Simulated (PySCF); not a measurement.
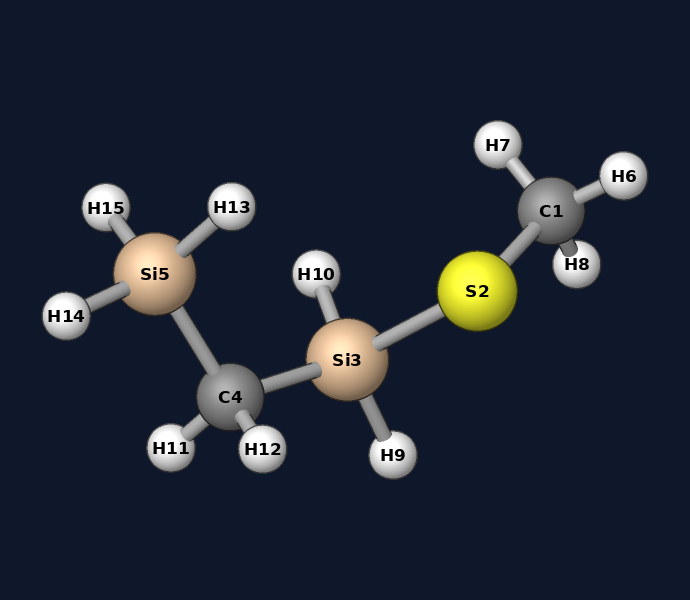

Geometry: an image of a reaction path computed with GFN2-xTB, not a minimum. Method: GIAO PBE0/pcSseg-1 NMR shielding, non-relativistic, gas phase (PySCF 2.14.0). Principal shieldings σ11 ≤ σ22 ≤ σ33, span Ω = σ33 − σ11, skew κ = 3(σiso − σ22)/Ω.

> Which Si atom has the most anisotropic shielding?

Si3, with a span of 94 ppm.

Give the shielding tensors of the Si atoms.

```json
{"atom": "Si3", "σ11": "328.2", "σ22": "347.9", "σ33": "422.5", "σiso": "366.2", "Ω": "94.3", "κ": "0.58"}
{"atom": "Si5", "σ11": "398.2", "σ22": "404.2", "σ33": "465.0", "σiso": "422.5", "Ω": "66.8", "κ": "0.82"}
```

Shieldings and span in ppm.

Run time: the PBE0/pcSseg-1 NMR shielding run behind this (15 atoms in its input) took 20 s of wall time on one thread of Intel Xeon Platinum 8259CL, with a peak memory of 0.76 GiB. The host was shared with other jobs.
